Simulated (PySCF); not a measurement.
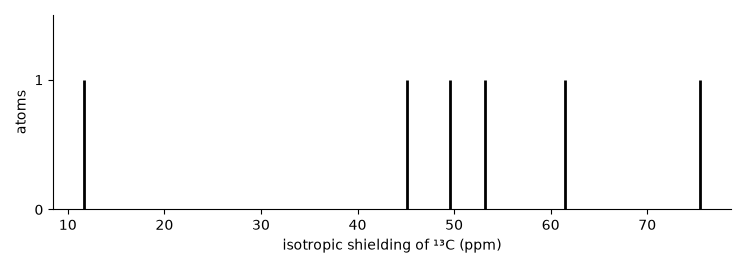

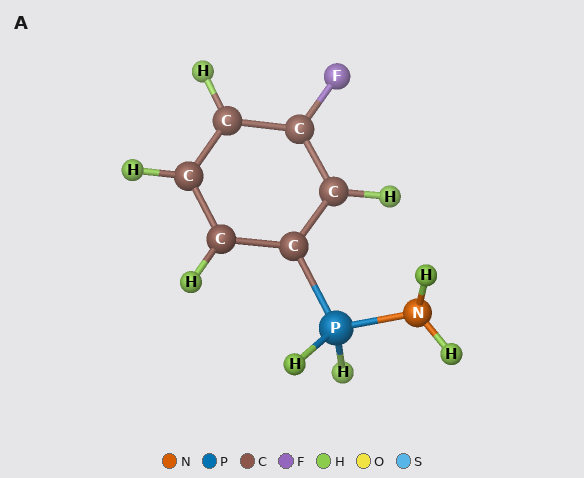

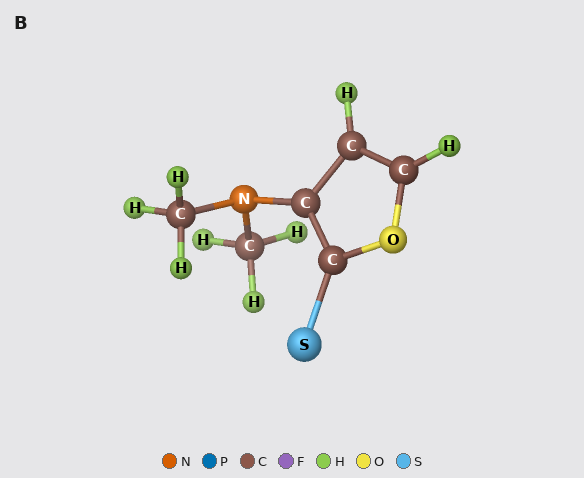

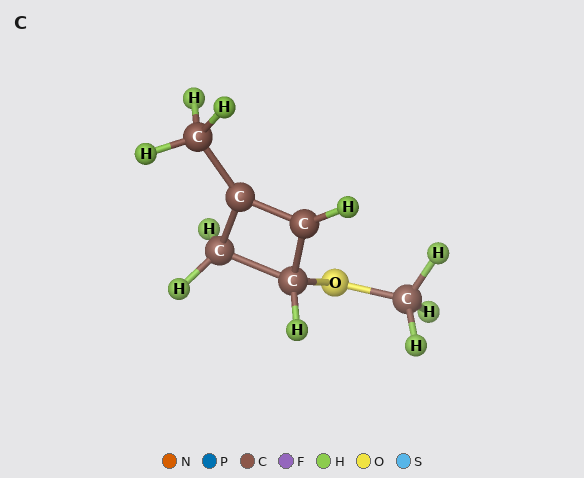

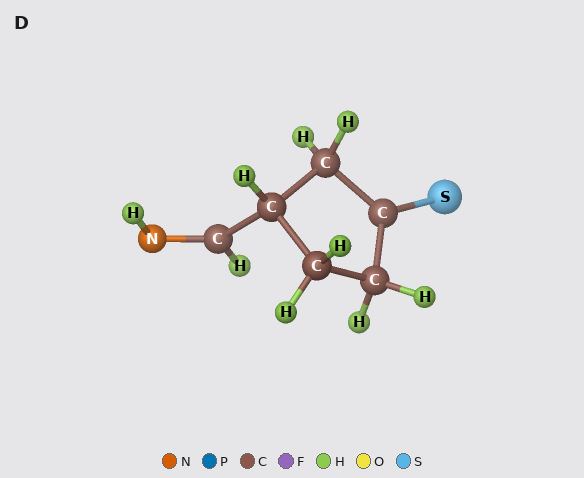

The sticks are computed shieldings of one of the molecules, for one fixed geometry (GFN2-xTB) with near-equal lines merged to their mean. Low shielding means a high chemical shift. Method: GIAO PBE0/pcSseg-1 NMR shielding, non-relativistic, gas phase (PySCF 2.14.0).

Question: Match the spectrum to a structure.

Answer: A, `N[PH2+]c1cccc(F)c1`. Its 6 C atoms give lines at 11.7, 45.1, 49.5, 53.2, 61.5, 75.4 ppm.

The geometry is semi-empirical. Around P such bond lengths and angles can be off by a tenth of an ångström or more and by several degrees, and values that hang on the shape move with them.

Run times: 4 timed runs behind this (PBE0/pcSseg-1 NMR shielding; inputs of 17 atoms) took 16 to 30 s of wall time each, on one thread of Arm Neoverse V1 or Arm Neoverse V2. The hosts were shared with other jobs, which can slow a run.
